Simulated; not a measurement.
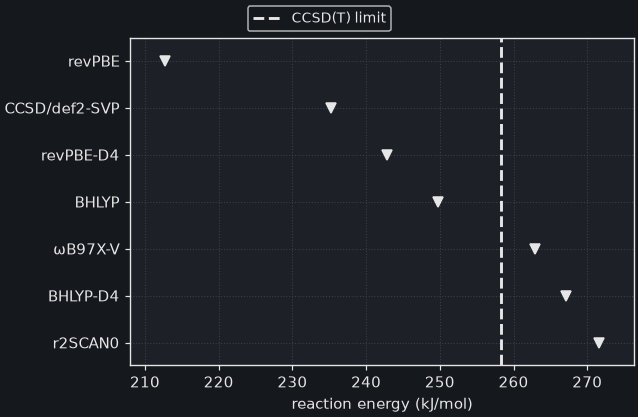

Electronic reaction energy of CH₈FNOSi₂ (CN([SiH2]O)[SiH2]F) → CH₆FNSi (CN[SiH2]F) + SiH₂O (O[SiH]) [singlet] (SMILES in brackets) at several levels (functionals in def2-TZVPP unless a basis is named), isolated molecules at PBE0-D4 triple-zeta geometries, minima by their frequencies, no zero-point or thermal terms. The line is frozen-core CCSD(T) at the basis limit (MP2 extrapolated from triple and quadruple zeta, plus CCSD(T) less MP2 in a smaller set). No dispersion term is added to revPBE, BHLYP and r2SCAN0. The distance of CCSD/def2-SVP to the limit includes basis error. The limit lies 4.8 kJ/mol from CCSD(T)/def2-TZVPP, so the line itself is uncertain by a part of that.

Question: What do zero-point energy and temperature add?

Answer: Zero-point change −3.4 kJ/mol; at 298.15 K and 1 bar the CCSD(T) limit plus thermal terms gives an enthalpy of reaction of 256.9 and a free energy of 208.7 kJ/mol (harmonic PBE0-D4 modes, ideal gas).

Question: Give the values.

Answer:
```csv
level,kJ/mol,less CCSD(T) limit
revPBE,212.7,−45.5
CCSD/def2-SVP,235.2,−23.1
revPBE-D4,242.8,−15.4
BHLYP,249.8,−8.4
ωB97X-V,262.9,4.6
BHLYP-D4,267.1,8.9
r2SCAN0,271.6,13.4
CCSD(T) limit,258.2,0.0
```

Note: one conformer of each flexible molecule.
